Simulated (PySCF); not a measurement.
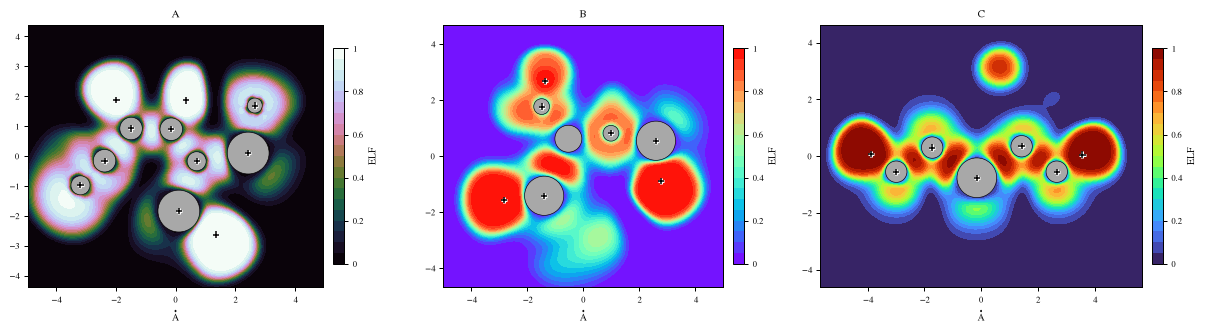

The electron localisation function of 3 systems, each on a plane through atoms (crosses mark nuclei in the plane; grey discs cover the cores).

Level of theory: PySCF, PBE0/pcSseg-1, SCF density, gas phase, non-relativistic.

System 1: C$_{2}$H$_{10}$O$_{2}$S$_{2}$Si$_{3}$, the plane of atoms O3, Si4 and H13. Geometry: GFN2-xTB.

```xyz
19

O     1.2398   -1.3275   -2.3102
Si    0.6671   -0.6059   -0.9857
O     1.8021   -0.5728    0.1691
Si    2.3579   -0.3669    1.6872
Si   -0.0535    1.4846   -1.5611
S    -1.2796    2.1227    0.0989
C    -2.3164    0.6404    0.4190
C    -1.5792   -0.5357    1.0403
S    -0.9787   -1.7575   -0.1823
H     1.4868   -2.2499   -2.3161
H     3.8041   -0.4026    1.5139
H     1.8423   -1.4736    2.4930
H     1.8429    0.9191    2.1558
H     0.9332    2.5556   -1.6168
H    -0.9082    1.5259   -2.7518
H    -3.0768    1.0047    1.1097
H    -2.8013    0.3497   -0.5122
H    -2.2602   -1.0998    1.6779
H    -0.7320   -0.2012    1.6406
```

System 2: C$_{3}$H$_{7}$FN$_{2}$Si$_{2}$, the plane of atoms C4, C3 and H9. Geometry: GFN2-xTB.

```yaml
atoms:
  - { symbol: N, position_ang: [1.1038, 3.2726, 0.4135] }
  - { symbol: C, position_ang: [1.3878, 2.1595, 0.3369] }
  - { symbol: C, position_ang: [1.8464, 0.8429, 0.2593] }
  - { symbol: C, position_ang: [1.1311, -0.2824, 0.0826] }
  - { symbol: N, position_ang: [-0.2189, -0.4383, -0.0665] }
  - { symbol: Si, position_ang: [-1.3297, 0.9393, -0.0440] }
  - { symbol: Si, position_ang: [-0.8765, -2.0413, -0.2800] }
  - { symbol: F, position_ang: [0.3622, -3.0624, -0.2588] }
  - { symbol: H, position_ang: [2.9204, 0.7503, 0.3581] }
  - { symbol: H, position_ang: [1.6922, -1.2075, 0.0529] }
  - { symbol: H, position_ang: [-1.0032, 1.7920, -1.1785] }
  - { symbol: H, position_ang: [-2.6369, 0.3077, -0.2306] }
  - { symbol: H, position_ang: [-1.2436, 1.5568, 1.2724] }
  - { symbol: H, position_ang: [-1.6873, -2.4084, 0.8656] }
  - { symbol: H, position_ang: [-1.4524, -2.1728, -1.6049] }
```

System 3: C$_{6}$H$_{15}$NSi (SMILES [H]/N=C\C(C)(C)[SiH2]CC), the plane of atoms C1, C2 and Si3. Geometry: GFN2-xTB.

```xyz
23

C     3.1794   -0.8579   -0.3481
C     1.6788   -0.9915   -0.1177
Si    0.8018    0.6928   -0.1364
C    -1.1033    0.4761    0.0825
C    -1.4184   -0.1771    1.4282
C    -1.7732    1.8482    0.0073
C    -1.5645   -0.3591   -1.0674
N    -1.8354   -1.5847   -1.1203
H     3.3792   -0.3918   -1.3094
H     3.6637   -1.8326   -0.3336
H     3.6314   -0.2404    0.4243
H     1.5168   -1.4974    0.8361
H     1.2554   -1.6399   -0.8876
H     1.0458    1.3812   -1.4095
H     1.2738    1.5350    0.9716
H    -1.1070    0.4732    2.2429
H    -0.9015   -1.1285    1.5435
H    -2.4905   -0.3555    1.5253
H    -2.8530    1.7522    0.1216
H    -1.4048    2.4993    0.7972
H    -1.5728    2.3276   -0.9482
H    -1.6536    0.1797   -2.0090
H    -1.7531   -2.0820   -0.2346
```

**Match each panel to its system.**

Panel A is system 2, C$_{3}$H$_{7}$FN$_{2}$Si$_{2}$: the plane holds N, C, Si, F and H. C–N (1.15 Å): the ELF peaks at about 0.85 between the atoms (a short, multiple covalent bond). Panel B is system 1, C$_{2}$H$_{10}$O$_{2}$S$_{2}$Si$_{3}$: the plane holds O, Si and H. Si–O (1.63 Å): the ELF peaks at about 0.85 between the atoms, as expected for a polar covalent bond. Panel C is system 3, C$_{6}$H$_{15}$NSi: the plane holds C, Si and H. C–C (1.52 Å): the ELF peaks at about 0.95 between the atoms; a covalent bond.

Timing: 3 timed runs behind this (PBE0/pcSseg-1 NMR shielding; inputs of 15 to 23 atoms) needed 39 to 80 s of wall time each, on one thread of Intel Xeon Platinum 8375C or Intel Xeon Platinum 8488C. The hosts were shared with other jobs, which can slow a run.
